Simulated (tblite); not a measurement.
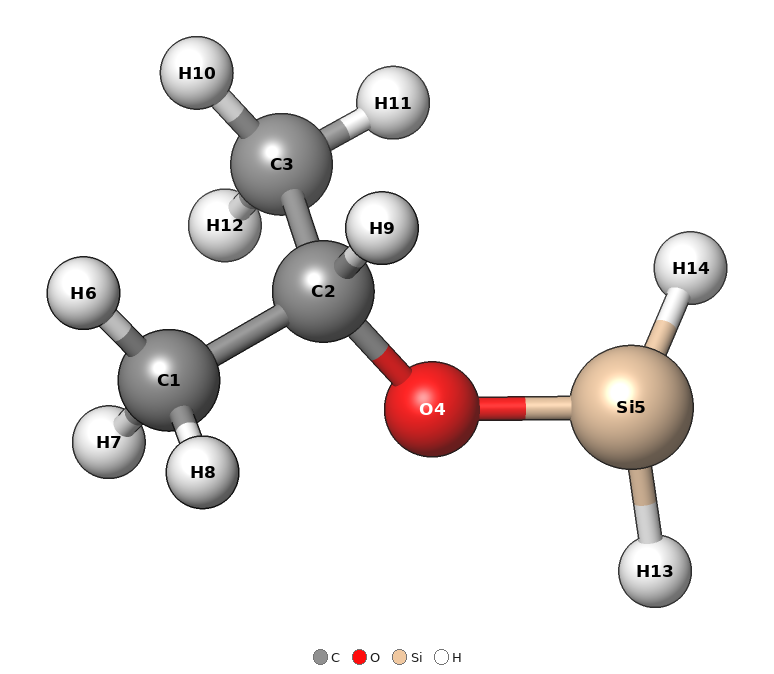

Atoms carry their numbers in the input. Charge 0, doublet. Computed geometry: GFN2-xTB optimisation. A GFN2-xTB frequency run at this geometry shows a minimum.

Estimate the angles C1–C2–C3, C1–C2–O4, C1–C2–H9, C2–C1–H6, C2–C1–H8, C2–C3–H10, C2–C3–H11, C2–C3–H12, C2–O4–Si5, C3–C2–H9, O4–C2–H9, O4–Si5–H13.

```
     angle  degrees
  C1–C2–C3    111.3
  C1–C2–O4    108.2
  C1–C2–H9    109.0
  C2–C1–H6    110.4
  C2–C1–H8    109.8
 C2–C3–H10    110.3
 C2–C3–H11    110.1
 C2–C3–H12    109.7
 C2–O4–Si5    131.5
  C3–C2–H9    108.9
  O4–C2–H9    109.2
O4–Si5–H13     99.6
```

Timing: the GFN2-xTB harmonic vibrations run behind this (14 atoms in its input) took 0.32 s of wall time on one thread of Arm Neoverse V1, with a peak memory of 0.18 GiB. The host was shared, so the time is rough.
